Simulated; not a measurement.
# Zn5CdTe6 (zincblende [001] superlattice): band gap by G0W0 on PBEsol

Aim: the quasiparticle gap of Zn5CdTe6 (zincblende [001] superlattice), starting from PBEsol.

Program: an electronic-structure code. Level of theory: PBEsol, then G0W0 on it, plane waves, PAW. Results are calculated unless marked as measured.

**1. Set-up**

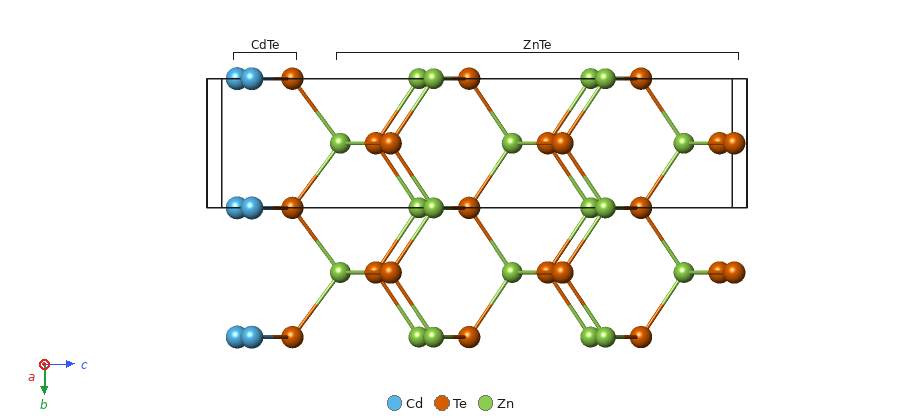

The cell as given, from the side, with the c axis across the page (cadmium blue, tellurium orange, zinc green). 1×2×1 cells are drawn. Some periodic images of atoms are drawn too.

The cell holds 12 atoms: 1 Cd, 6 Te and 5 Zn. Cell: a = 4.412 Å, b = 4.412 Å, c = 18.054 Å, α = 90.0°, β = 90.0°, γ = 90.0°. It derives from CdTe. Regions: CdTe, 2 atoms (1 Cd and 1 Te); ZnTe, 10 atoms (5 Zn and 5 Te). The structure's axis is c.

The start is a generated structure, not a measured one. Spin-orbit coupling is left out unless a step names it.

The logs state that the PAW files were generated under PBE.

**2. Relaxing the structure**

The structure is relaxed first.

This step: DFT, PBEsol, plane waves, PAW; PAW set soft_1.

File input.yaml:

```yaml
crystal:
  lattice:
    - [4.4123463146, 0.0, 0.0]
    - [0.0, 4.4123463146, 0.0]
    - [0.0, 0.0, 18.0538942308]
  atoms:
    - { symbol: Cd, position: [0.0, 0.0, 0.0408819791] }
    - { symbol: Te, position: [0.5, 0.0, 0.1320621883] }
    - { symbol: Zn, position: [0.5, 0.5, 0.2232423975] }
    - { symbol: Te, position: [0.0, 0.5, 0.3050063556] }
    - { symbol: Zn, position: [0.0, 0.0, 0.3867703138] }
    - { symbol: Te, position: [0.5, 0.0, 0.4685342719] }
    - { symbol: Zn, position: [0.5, 0.5, 0.5502982301] }
    - { symbol: Te, position: [0.0, 0.5, 0.6320621883] }
    - { symbol: Zn, position: [0.0, 0.0, 0.7138261464] }
    - { symbol: Te, position: [0.5, 0.0, 0.7955901046] }
    - { symbol: Zn, position: [0.5, 0.5, 0.8773540628] }
    - { symbol: Te, position: [0.0, 0.5, 0.9591180209] }
kpoints:
  mp_grid: { grid: [6, 6, 2] }
hamiltonian:
  xc: pbesol
  pseudopotentials: { kind: paw, paw: { folder: soft_1 }, xc_functional: pbe }
scf:
  occupations: { method: fermi_dirac, width: 0.02 }
relax:
  f_tol: 0.015
  max_steps: 100
  cell: {}
```

The run is started by

```console
$ dft run input.yaml --threads 2 --pin off --max-ram 73728MiB --backend cuda --events-out ev --progress --plain --runs-dir out --devices 1 --max-vram 13GiB
```

Numbers of over 12 decimals in the logs are rounded to 6 here.

The program printed:

```text
GPUs: using 1 of 1 available (devices: 1).
Engine: dft, x86_64-unknown-linux-gnu
Pseudopotentials: kind: paw
Pseudopotential: Cd, paw, valence charge 20, recommended cutoff 420 eV (normal), soft_1/Cd.paw
Pseudopotential: Te, paw, valence charge 16, recommended cutoff 420 eV (normal), soft_1/Te.paw
Pseudopotential: Zn, paw, valence charge 12, recommended cutoff 420 eV (normal), soft_1/Zn.paw
Functional definition: PBEsol
  exchange = pbesol_x
  correlation = pbesol_c
device memory: the entry about to start is reckoned to put 4.1 GiB on a device that reports 72.2 GiB free (of which the cap on the GPU budget leaves the run 13.0 GiB)
GPU FFT provider: cuFFT
GPU libraries: cuBLAS 13.8.2, cuFFT 12.4.0, cuSOLVER 12.3.4
Crystal: 12 atoms, lattice volume = 351.488 Å³
Basis set: ecut = 420 eV, 6933 PW (Γ), exchange–correlation on 60×60×250 points (8 copies of the dense FFT grid, shifted against one another)
Bands: 106, of which v1, the nominal top of the filled ones, is band 88 counted from 1 (87 counted from 0)
Symmetry: 4 space group operations
Space group: Pmm2 (ITA 25), of the structure as read, at distance tolerance 7.1e-5 Å
k-points: 32 of 72
Non-local potential: Cd, projectors of the file, l = 0: 3, l = 1: 2, l = 2: 2, l = 3: 1
Non-local potential: Te, projectors of the file, l = 0: 2, l = 1: 2, l = 2: 2, l = 3: 1
Non-local potential: Zn, projectors of the file, l = 0: 2, l = 1: 2, l = 2: 3, l = 3: 1
PAW form: soft (Blöchl's): semilocal exchange-correlation on the pseudo side does not see the compensation charge
PAW frozen core: Cd, regenerated for the run's functional, and the local potential with it (the file was generated under x = pbe(κ = 0.804, μ = 0.219515), c = pbe(β = 0.066725))
PAW frozen core: Te, regenerated for the run's functional, and the local potential with it (the file was generated under x = pbe(κ = 0.804, μ = 0.219515), c = pbe(β = 0.066725))
PAW frozen core: Zn, regenerated for the run's functional, and the local potential with it (the file was generated under x = pbe(κ = 0.804, μ = 0.219515), c = pbe(β = 0.066725))
PAW one-centre angular grid: Cd, 590 points (default); XC on 64 Gauss nodes
PAW one-centre angular grid: Te, 590 points (default); XC on 64 Gauss nodes
PAW one-centre angular grid: Zn, 590 points (default); XC on 64 Gauss nodes
Initial density: superposition of atomic densities (chi_scale 0.1, normalization cell, long waves kept (reshape's long-wave potential 0.28 eV rms))
Initial wavefunctions: pseudopotential atomic-orbital guess
GPU buffer pool allocated for 112500 grid points (all kernels)
GPU transforms: local potential and band sums: pruned to the plane-wave sphere, on 30×30×125
Functional: x = pbesol(κ = 0.804, μ = 0.123457), c = pbesol(β = 0.046)
SCF iter   1: F=—  HF=-66003.062013 eV  |F-HF|=—  |Δ(HF+E_count)|=         —  Δρ=2.46e-2  dr2=1.95e0  ethr=3.10e-3  ⟨swp⟩=7.8  Hψ=15170  notcnv=0  defer=76
preconditioner: auto → Resta (q_TF=auto, 2.431 Å⁻¹)  ε∞=4.9  [insulator: Δε(μ)=0.864 eV  Ē_g=10.465 eV  σ=0.020 eV  W_gap=1.00  n_scr=84 (ndim 8)  ℏωp=20.6 eV  f_vac=0.069  D(μ)=0.00/eV (n_scr^D=0)  ε∞_Penn≈4.9]
SCF iter   2: F=—  HF=-66002.753324 eV  |F-HF|=—  |Δ(HF+E_count)|=   3.09e-1  Δρ=1.15e-2  dr2=3.65e-1  ethr=1.11e-3  ⟨swp⟩=2.1  Hψ=5605  notcnv=0  defer=382
SCF iter   3: F=—  HF=-66002.749632 eV  |F-HF|=—  |Δ(HF+E_count)|=   3.69e-3  Δρ=6.15e-3  dr2=8.12e-2  ethr=2.08e-4  ⟨swp⟩=2.0  Hψ=4920  notcnv=0  defer=382
SCF iter   4: F=—  HF=-66002.735372 eV  |F-HF|=—  |Δ(HF+E_count)|=   1.43e-2  Δρ=2.81e-3  dr2=2.08e-2  ethr=4.62e-5  ⟨swp⟩=2.3  Hψ=5075  notcnv=0  defer=380
SCF iter   5: F=—  HF=-66002.732088 eV  |F-HF|=—  |Δ(HF+E_count)|=   3.28e-3  Δρ=6.34e-4  dr2=1.89e-3  ethr=1.18e-5  ⟨swp⟩=2.0  Hψ=5004  notcnv=0  defer=381
SCF iter   6: F=—  HF=-66002.733934 eV  |F-HF|=—  |Δ(HF+E_count)|=   1.85e-3  Δρ=2.30e-4  dr2=2.98e-4  ethr=1.07e-6  ⟨swp⟩=2.0  Hψ=4739  notcnv=0  defer=381
SCF iter   7: F=—  HF=-66002.733514 eV  |F-HF|=—  |Δ(HF+E_count)|=   4.20e-4  Δρ=1.26e-4  dr2=5.71e-5  ethr=1.69e-7  ⟨swp⟩=2.0  Hψ=5795  notcnv=0  defer=381
SCF iter   8: F=—  HF=-66002.734968 eV  |F-HF|=—  |Δ(HF+E_count)|=   1.45e-3  Δρ=1.02e-4  dr2=1.85e-5  ethr=3.25e-8  ⟨swp⟩=2.0  Hψ=5795  notcnv=0  defer=381
SCF iter   9: F=—  HF=-66002.734961 eV  |F-HF|=—  |Δ(HF+E_count)|=   7.19e-6  Δρ=2.75e-5  dr2=1.28e-6  ethr=1.05e-8  ⟨swp⟩=2.0  Hψ=4395  notcnv=0  defer=381
SCF iter  10: F=—  HF=-66002.734963 eV  |F-HF|=—  |Δ(HF+E_count)|=   1.72e-6  Δρ=1.21e-5  dr2=3.39e-7  ethr=7.28e-10  ⟨swp⟩=2.0  Hψ=5813  notcnv=0  defer=381
SCF iter  11: F=-66002.734963 eV  HF=-66002.734963 eV  |F-HF|=1.52e-8  |Δ(HF+E_count)|=   1.99e-7  Δρ=1.92e-6  dr2=1.88e-8  ethr=5.68e-11  ⟨swp⟩=5.0  Hψ=11943  notcnv=0
SCF 1 converged in 11 iterations: F = -66002.734963 eV  dr2 = 1.88e-8
  greatest PAW one-centre occupation: 1.000 electrons in one spin orbital (limit 2), on the Cd atom at site 0 (counted from 0), in its partial waves of l = 0
relax step   1: F+E_penalty+E_count = -66002.73496324 eV  Δ(F+E_penalty+E_count) = +0.000e0 eV  max|allowed force component| = 1.134e0 eV/Å  Δτ_max = 0.0000 Å  P = -0.395 GPa  Ω = 351.488 Å³  (11 SCF iters, dr2 threshold 1.00e-7 eV, accepted)
[...]
relax step   2: F+E_penalty+E_count = -66002.93938318 eV  Δ(F+E_penalty+E_count) = -2.044e-1 eV  max|allowed force component| = 4.024e-1 eV/Å  Δτ_max = 0.1948 Å  P = -0.241 GPa  Ω = 348.446 Å³  energy of the carried Pulay correction = +8.986e-4 eV  (8 SCF iters, dr2 threshold 1.20e-6 eV, accepted)
[...]
relax step   3: F+E_penalty+E_count = -66002.97899026 eV  Δ(F+E_penalty+E_count) = -3.961e-2 eV  max|allowed force component| = 1.212e-1 eV/Å  Δτ_max = 0.0449 Å  P = -0.093 GPa  Ω = 347.331 Å³  energy of the carried Pulay correction = +1.231e-3 eV  (6 SCF iters, dr2 threshold 1.20e-6 eV, accepted)
[...]
relax step   4: F+E_penalty+E_count = -66002.98302134 eV  Δ(F+E_penalty+E_count) = -4.031e-3 eV  max|allowed force component| = 2.637e-3 eV/Å  Δτ_max = 0.0173 Å  P = -0.006 GPa  Ω = 346.708 Å³  energy of the carried Pulay correction = +1.418e-3 eV  (5 SCF iters, dr2 threshold 9.18e-7 eV, accepted)
[...]
relax step   5: F+E_penalty+E_count = -66002.98155014 eV  Δ(F+E_penalty+E_count) = +1.471e-3 eV  max|allowed force component| = 2.702e-3 eV/Å  Δτ_max = 0.0000 Å  P = -0.008 GPa  Ω = 346.708 Å³  stress off target by 1.96e-2 GPa  SCF on the basis re-selected at this cell (its energy is not comparable with the rows above)  (8 SCF iters)
basis re-selected at this cell: Δ(F+E_penalty+E_count) = +1.471e-3 eV, ΔP = -0.002 GPa vs the last step (what re-selecting the basis moved, of the pressure what is left beyond the Pulay correction that the steps carried, after the strain that the cell walked since its last selection, with what the two solves' SCF thresholds leave and, on support functions, any second-order correction that the steps lacked; it is no m [...]
SCF converged after 8 iterations
Free energy (F): -66002.981550 eV
Harris-Foulkes:  -66002.981550 eV  (|F-HF|=4.37e-11)
Internal energy: -66002.981550 eV  (E = F + TS)
E sigma→0 (E₀):  -66002.981550 eV
Fermi energy:    7.701644 eV
--- Per-component energies (eV) ---
  E_band       = -2140.176288
  E_kinetic    = 2215.066793
  E_local      = -25359.528207  (includes V_loc(G=0)·N_el)
  E_nonlocal   = 4642.297908
  E_hartree    = 11237.256239
  E_xc         = -1269.730930
  E_vxc        = -1059.633226  (∫ρ·V_xc dr)
  E_paw        = -40902.573847  (= ΣΔE_a)
  E_vpaw       = -5052.891851  (= ΣTr[D̂ρ^β])
  E_aug_tail   = -0.000394  (compensation charges beyond the density's cutoff)
  E_ewald      = -16572.346719
  E_core_change = 6.577607  (= ΣΔE_core)
  E_smearing   = -0.000000  (= −TS)
  E_closure    = -0.000000  (closes the sum)
  Σ components = -66002.981550   (vs F -66002.981550, Δ=0.00e0)
--- Forces (eV/Å), atoms counted from 1 ---
  atom   1  Cd     0.00000000     0.00000000     0.00262756
  atom   2  Te     0.00000000     0.00000000     0.00222469
  atom   3  Zn    -0.00000000    -0.00000000    -0.00064195
  atom   4  Te     0.00000000     0.00000000     0.00270234
  atom   5  Zn    -0.00000000    -0.00000000    -0.00187960
  atom   6  Te    -0.00000000    -0.00000000    -0.00042930
  atom   7  Zn    -0.00000000    -0.00000000    -0.00092708
  atom   8  Te    -0.00000000    -0.00000000    -0.00091514
  atom   9  Zn     0.00000000     0.00000000     0.00049689
  atom  10  Te    -0.00000000    -0.00000000    -0.00194218
  atom  11  Zn     0.00000000     0.00000000     0.00008661
  atom  12  Te    -0.00000000    -0.00000000    -0.00140297
  max |Σ_I F_I| component: 1.41e-7 eV/Å
--- Stress (GPa, compression-positive) ---
       -0.006447       0.000000      -0.000000
        0.000000      -0.019602      -0.000000
       -0.000000      -0.000000       0.003068
  P = ⅓ Tr σ = -0.0077 GPa (-0.077 kbar)
--- Band table (eV; the first three rows and the last of 32) ---
  k-point 0: bands = [... 84 lower, 6.4927, 7.1074, 7.1583, 7.1598, 8.2291, 9.2456, 9.3066, 9.4889, ... 14 higher]
  k-point 1: bands = [... 84 lower, 6.8737, 6.8747, 6.9851, 6.9873, 8.9870, 9.0352, 9.2258, 9.2981, ... 14 higher]
  k-point 2: bands = [... 84 lower, 6.5188, 6.5407, 6.7092, 7.0741, 9.2458, 9.5003, 9.5989, 9.6439, ... 14 higher]
  k-point 31: bands = [... 84 lower, 4.8177, 4.8434, 4.8844, 4.8858, 9.6410, 9.7864, 9.7971, 9.7983, ... 14 higher]
--- Relaxed structure (4 steps of the walk, 4 accepted, 1 SCFs on fresh bases) ---
  F+E_penalty+E_count = -66002.98155014 eV   max|allowed force component| = 2.702e-3 eV/Å   (the final SCF, on the basis selected at the relaxed cell)
  cell:  # Å, volume = 346.7083 Å³
    - [4.334189, 0, 3.2018723337795564e-18]
    - [0, 4.335154, 0]
    - [1.3101026150940571e-17, 0, 18.452358]
  atoms:
    - { symbol: Cd, position: [5.3078304913643406e-18, 0.0, 0.048672] }
    - { symbol: Te, position: [0.500000, 0, 0.143314] }
    - { symbol: Zn, position: [0.500000, 0.500000, 0.223957] }
    - { symbol: Te, position: [1.458488875730329e-19, 0.500000, 0.305220] }
    - { symbol: Zn, position: [-2.419016114572048e-19, 0.0, 0.386415] }
    - { symbol: Te, position: [0.500000, 0, 0.467606] }
    - { symbol: Zn, position: [0.500000, 0.500000, 0.548761] }
    - { symbol: Te, position: [-1.4544572578425997e-18, 0.500000, 0.629928] }
    - { symbol: Zn, position: [-1.876835725424111e-18, 0, 0.711072] }
    - { symbol: Te, position: [0.500000, 0.0, 0.792250] }
    - { symbol: Zn, position: [0.500000, 0.500000, 0.873460] }
    - { symbol: Te, position: [-3.424745090794615e-18, 0.500000, 0.954092] }
```

Elapsed: 35 s, on 1 × NVIDIA H100 80GB HBM3 (shared by 6 runs) with 2 threads of AMD EPYC 7R13 (Zen 3), shared host; peak memory 1.1 GiB; 19 s of CPU time.

Relaxation path:

| step | energy less that of the first step (eV) | largest force component (eV/Å) | pressure (GPa) | volume (Å³) |
| --- | --- | --- | --- | --- |
| 1 | 0.0000 | 1.1338 | -0.40 | 351.49 |
| 2 | -0.2044 | 0.4024 | -0.24 | 348.45 |
| 3 | -0.2440 | 0.1212 | -0.09 | 347.33 |
| 4 | -0.2481 | 0.0026 | -0.01 | 346.71 |
| 5* | -0.2466 | 0.0027 | -0.01 | 346.71 |

Relaxation steps marked * repeat the geometry before them on a plane-wave basis chosen anew for their cell, so energy and pressure can jump there.

The run keeps the 4 symmetry operations that it works with, so distortions that break them were not tested.

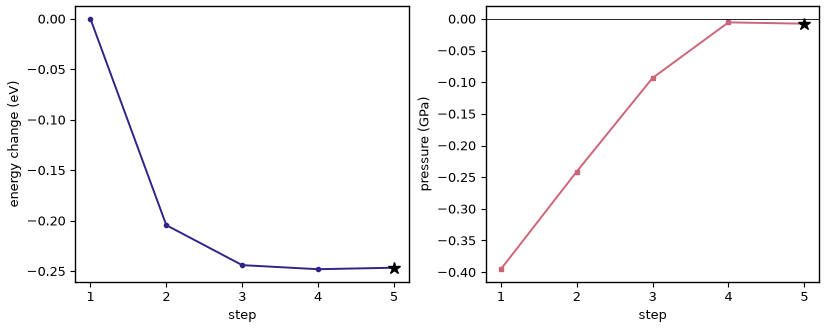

Energy and pressure along the relaxation. Stars mark steps on a basis chosen anew.

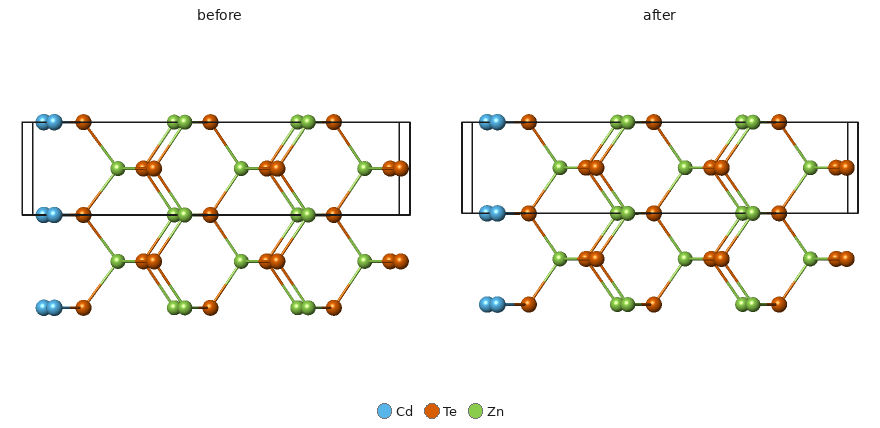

Before and after, at one scale.

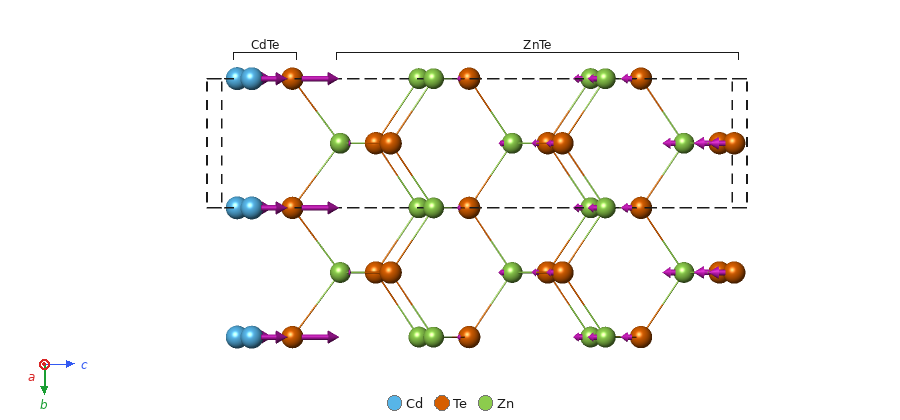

Displacements in the relaxation, exaggerated, measured against the changing cell; the longest in the cell stands for 0.21 Å. 1×2×1 cells are drawn. Some periodic images of atoms are drawn too.

| cell as run | before | after | change |
| --- | --- | --- | --- |
| a (Å) | 4.412 | 4.334 | -1.8 % |
| b (Å) | 4.412 | 4.335 | -1.7 % |
| c (Å) | 18.054 | 18.452 | +2.2 % |
| volume (Å³/atom) | 29.29 | 28.89 | -1.4 % |

The atoms that moved most (Å, as changes of fractional coordinates times the final cell):

| atom | dx | dy | dz | length |
| --- | --- | --- | --- | --- |
| Te2 | 0.000 | 0.000 | 0.208 | 0.208 |
| Cd1 | 0.000 | 0.000 | 0.144 | 0.144 |
| Te12 | 0.000 | 0.000 | -0.093 | 0.093 |
| Zn11 | 0.000 | 0.000 | -0.072 | 0.072 |
| Te10 | 0.000 | 0.000 | -0.062 | 0.062 |
| Zn9 | 0.000 | 0.000 | -0.051 | 0.051 |
| Te8 | 0.000 | 0.000 | -0.039 | 0.039 |
| Zn7 | 0.000 | 0.000 | -0.028 | 0.028 |

The program's warnings for this run: band table not solved further.

[end of part 1 of 3]

[Paths, hosts, dates, memory and timing lines, banners, echoed tables and standing remarks are left out of the program output.]

[Logs are printed without paths, hosts, clocks, repeated set-up lines and the standing remarks that a program may print on its own settings, such as how far it seeks lower states.]

[Runs of the session that timed out or met a known fault of the program may be left out.]

[Cells called generated may have been cut or substituted from an entry of the Crystallography Open Database or the Materials Project.]

[Hosts, paths, dates, database ids (printed as entryN), source tags and the programs' standing remarks are cut or masked in the printed files.]

[Where an RPA ε∞ is given, it is that of the G0W0 mesh and is not shown converged in it. Names of k-points follow the symmetry that the program found, which can be lower than the space group named. Band edges on a path are those of the sampled points; other points can move an edge, and change direct to indirect where valleys lie close.]

[Hybrid gaps are those of their k-mesh and are not shown converged in it.]
